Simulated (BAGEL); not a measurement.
**B3LYP/cc-pVDZ (density fitting with qzvpp-jkfit) run of CH3F3Si (SMILES F[SiH2]C(F)F)**

What is the energy change on altering one bond length of CH3F3Si at B3LYP/cc-pVDZ (density fitting with qzvpp-jkfit)? 

The calculation is run with BAGEL 1.2.2.

1 further run of the same task is left out (set aside as unsound or not needed).

**1. Starting point**

CH3F3Si: 8 atoms, total charge 0, spin state singlet. As SMILES, `F[SiH2]C(F)F`. The coordinates come from a GFN2-xTB relaxation. This is one conformer, not always the lowest.

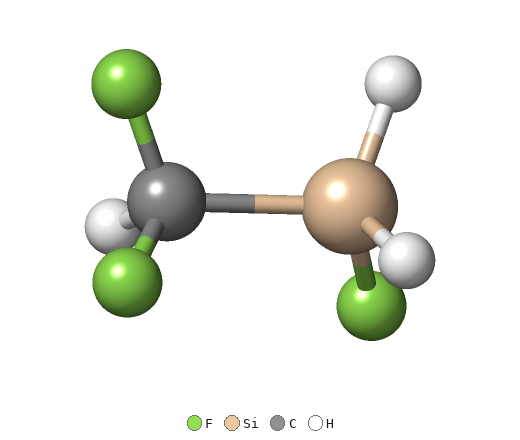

The structure, seen from a chosen angle (fluorine green, silicon light orange, carbon grey, hydrogen white).

**2. The energy at B3LYP/cc-pVDZ (density fitting with qzvpp-jkfit)**

File input.json:

```json
{ "bagel": [

{
  "title": "molecule",
  "basis": "cc-pvdz.json",
  "df_basis": "qzvpp-jkfit",
  "angstrom": true,
  "geometry": [
    { "atom": "F", "xyz": [   -1.462770,    0.847720,    1.164450 ] },
    { "atom": "Si", "xyz": [   -0.037300,    0.131090,    0.973010 ] },
    { "atom": "C", "xyz": [    0.062000,   -0.173540,   -0.937110 ] },
    { "atom": "F", "xyz": [    0.745100,   -1.318570,   -1.219960 ] },
    { "atom": "F", "xyz": [    0.745820,    0.829330,   -1.556980 ] },
    { "atom": "H", "xyz": [   -0.119250,   -1.148950,    1.648850 ] },
    { "atom": "H", "xyz": [    0.978190,    1.084710,    1.371880 ] },
    { "atom": "H", "xyz": [   -0.911790,   -0.251790,   -1.444130 ] }
  ]
},
{
  "title": "ks",
  "xc_func": "b3lyp"
},
{
  "title": "print",
  "file": "orbitals.molden",
  "orbitals": true
}

]}
```

The basis set cc-pVDZ is read from a file made from the Basis Set Exchange's data (not shown).

On the command line:

```bash
$ BAGEL_NUM_THREADS=1 BAGEL input.json > input.out
```

The program printed:

```text
* using 1 threads per process

  ===============================================================
  ===============================================================

  *** Geometry ***

  { "atom" : "F", "xyz" : [     -2.764235,      1.601959,      2.200492 ] },
  { "atom" : "Si", "xyz" : [     -0.070487,      0.247724,      1.838722 ] },
  { "atom" : "C", "xyz" : [      0.117163,     -0.327943,     -1.770881 ] },
  { "atom" : "F", "xyz" : [      1.408035,     -2.491736,     -2.305390 ] },
  { "atom" : "F", "xyz" : [      1.409396,      1.567207,     -2.942266 ] },
  { "atom" : "H", "xyz" : [     -0.225350,     -2.171201,      3.115875 ] },
  { "atom" : "H", "xyz" : [      1.848511,      2.049805,      2.592477 ] },
  { "atom" : "H", "xyz" : [     -1.723033,     -0.475814,     -2.729010 ] },

  Number of auxiliary basis functions:      488

  Since a DF basis is specified, we compute 2- and 3-index integrals:
    o Being stored without compression. Storage requirement is 0.031 GB

  Number of basis functions:       89
  Number of electrons      :       50

    * METHOD: MOLECULE                             0.25

  *** Kohn-Sham DFT ***

    * Removing 14561 points whose weight is below 1.00e-10
    * Grid points: 104687

  === Nuclear Repulsion ===
   243.0605900781

       - DIIS with orbital gradients will be used.

  === KS iteration (b3lyp / cc-pvdz.json) ===
      0       -598.26385677          0.10430207           0.41
      1       -537.36045363          0.18263670           0.43
      2       -472.01028851          0.23212307           0.42
      3       -616.11584250          0.07503639           0.39
      4       -613.96156071          0.10028427           0.38
      5       -628.49595646          0.02356849           0.39
      6       -628.87747086          0.01094274           0.39
      7       -628.97427796          0.00390849           0.38
      8       -628.98227526          0.00199453           0.38
      9       -628.98535479          0.00052598           0.38
     10       -628.98559984          0.00018674           0.39
     11       -628.98562339          0.00007913           0.39
     12       -628.98562759          0.00004099           0.38
     13       -628.98562899          0.00000647           0.38
     14       -628.98562902          0.00000109           0.38
     15       -628.98562902          0.00000035           0.38
     16       -628.98562902          0.00000010           0.39
     17       -628.98562902          0.00000005           0.39
     18       -628.98562902          0.00000001           0.39
     19       -628.98562902          0.00000001           0.40
    * SCF iteration converged.

    * Permanent dipole moment:
           (    0.015660,     0.178776,    -0.427991) a.u.

    * METHOD: KS                                   8.45

    * METHOD: PRINT                                0.02

  ===============================================================
```

It took 9 s on 1 thread of Arm Neoverse V1, shared host; peak memory 0.45 GiB.

**3. The distorted shape, same level**

File calc.json:

```json
{ "bagel" : [

{
  "title" : "molecule",
  "basis" : "cc-pvdz.json",
  "df_basis" : "qzvpp-jkfit",
  "angstrom" : true,
  "geometry" : [
    { "atom" : "F", "xyz" : [   -1.421797,    1.487714,    0.826544 ] },
    { "atom" : "Si", "xyz" : [    0.003673,    0.771084,    0.635104 ] },
    { "atom" : "C", "xyz" : [    0.102973,    0.466454,   -1.275016 ] },
    { "atom" : "F", "xyz" : [    0.786073,   -0.678576,   -1.557866 ] },
    { "atom" : "F", "xyz" : [    0.786793,    1.469324,   -1.894886 ] },
    { "atom" : "H", "xyz" : [   -0.119250,   -1.148950,    1.648850 ] },
    { "atom" : "H", "xyz" : [    1.019163,    1.724704,    1.033974 ] },
    { "atom" : "H", "xyz" : [   -0.870817,    0.388204,   -1.782036 ] }
  ]
},
{
  "title" : "ks",
  "xc_func" : "b3lyp"
},
{
  "title" : "print",
  "file" : "orbitals.molden",
  "orbitals" : true
}

]}
```

The basis set cc-pVDZ is read from a file made from the Basis Set Exchange's data (not shown).

On the command line:

```bash
$ BAGEL_NUM_THREADS=1 BAGEL calc.json > calc.out
```

The program printed:

```text
* using 1 threads per process

  ===============================================================
  ===============================================================

  *** Geometry ***

  { "atom" : "F", "xyz" : [     -2.686807,      2.811372,      1.561942 ] },
  { "atom" : "Si", "xyz" : [      0.006941,      1.457138,      1.200173 ] },
  { "atom" : "C", "xyz" : [      0.194591,      0.881470,     -2.409431 ] },
  { "atom" : "F", "xyz" : [      1.485463,     -1.282323,     -2.943940 ] },
  { "atom" : "F", "xyz" : [      1.486823,      2.776620,     -3.580816 ] },
  { "atom" : "H", "xyz" : [     -0.225350,     -2.171201,      3.115875 ] },
  { "atom" : "H", "xyz" : [      1.925939,      3.259218,      1.953928 ] },
  { "atom" : "H", "xyz" : [     -1.645606,      0.733599,     -3.367560 ] },

  Number of auxiliary basis functions:      488

  Since a DF basis is specified, we compute 2- and 3-index integrals:
    o Being stored without compression. Storage requirement is 0.031 GB

  Number of basis functions:       89
  Number of electrons      :       50

    * METHOD: MOLECULE                             0.25

  *** Kohn-Sham DFT ***

    * Removing 13990 points whose weight is below 1.00e-10
    * Grid points: 105258

  === Nuclear Repulsion ===
   240.3688695540

       - DIIS with orbital gradients will be used.

  === KS iteration (b3lyp / cc-pvdz.json) ===
      0       -598.55470609          0.10328039           0.42
      1       -540.01458813          0.17895939           0.41
      2       -472.90857510          0.22547623           0.40
      3       -616.12539189          0.07926865           0.40
      4       -611.94839241          0.10036012           0.40
      5       -628.35725676          0.02490170           0.40
      6       -628.87255573          0.00674195           0.41
      7       -628.88587755          0.00611602           0.40
      8       -628.91893094          0.00092728           0.40
      9       -628.91950157          0.00039136           0.40
     10       -628.91963231          0.00009676           0.40
     11       -628.91964148          0.00001706           0.40
     12       -628.91964166          0.00000668           0.39
     13       -628.91964168          0.00000420           0.40
     14       -628.91964170          0.00000045           0.40
     15       -628.91964170          0.00000031           0.40
     16       -628.91964170          0.00000006           0.40
     17       -628.91964170          0.00000003           0.40
     18       -628.91964170          0.00000001           0.40
    * SCF iteration converged.

    * Permanent dipole moment:
           (    0.009312,    -0.171115,    -0.163752) a.u.

    * METHOD: KS                                   8.29

    * METHOD: PRINT                                0.02

  ===============================================================
```

Run time: 8.7 s. Hardware: 1 thread of Arm Neoverse V1, shared host; peak memory 0.46 GiB.

**4. What came out**

Level: B3LYP/cc-pVDZ (density fitting with qzvpp-jkfit).

| quantity | value |
| --- | --- |
| first shape: total energy | -628.98563 Eh |
| first shape: dipole moment | 1.18 D |
| first shape: HOMO energy | -8.25 eV |
| first shape: LUMO energy | -0.33 eV |
| first shape: HOMO–LUMO gap | 7.92 eV |
| distorted shape: total energy | -628.91964 Eh |
| distorted shape: dipole moment | 0.60 D |
| distorted shape: HOMO energy | -8.10 eV |
| distorted shape: LUMO energy | -1.84 eV |
| distorted shape: HOMO–LUMO gap | 6.26 eV |
| energy change with the Si2–H6 bond stretched from 1.450 to 2.175 Å | 1.796 eV |

**Reading.** With the Si2–H6 bond stretched from 1.450 to 2.175 Å the energy rises by 1.80 eV (41 kcal/mol). The first shape isn't relaxed at this level, so the change isn't measured from a minimum.
